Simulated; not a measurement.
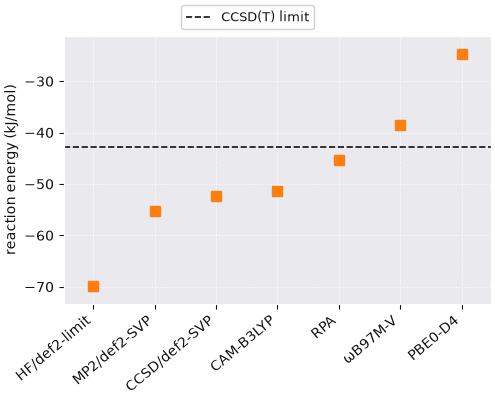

Electronic reaction energy of GaSiNH₆S (N[SiH](S)[GaH2]) + C₂H₇N (CCN) → C₂H₈GaN (CC[NH][GaH2]) + SiNH₅S (N[SiH2]S) (SMILES in brackets) at several levels (functionals in def2-TZVPP unless a basis is named), isolated molecules at PBE0-D4 triple-zeta geometries, minima by their frequencies, no zero-point or thermal terms. The line is frozen-core CCSD(T) at the basis limit (MP2 extrapolated from triple and quadruple zeta, plus CCSD(T) less MP2 in a smaller set). RPA holds a correlation term that converges slowly with the basis, so part of the distance to the limit is basis error. No dispersion term is added to CAM-B3LYP. The distance of MP2/def2-SVP and CCSD/def2-SVP to the limit includes basis error.

Question: Which level comes closest to the line (CCSD(T) limit), and which misses most?

Answer: Closest RPA (−45.4 kJ/mol), against −42.9 kJ/mol; farthest HF/def2-limit (−69.8 kJ/mol).

Question: What range do the values span, the line included?

Answer: From −69.8 kJ/mol (HF/def2-limit) to −24.7 kJ/mol (PBE0-D4).

Caveats: no scalar relativity up to krypton; outer-core shells are correlated without core-valence functions, which makes the correlated values less sure; one conformer of each flexible molecule.
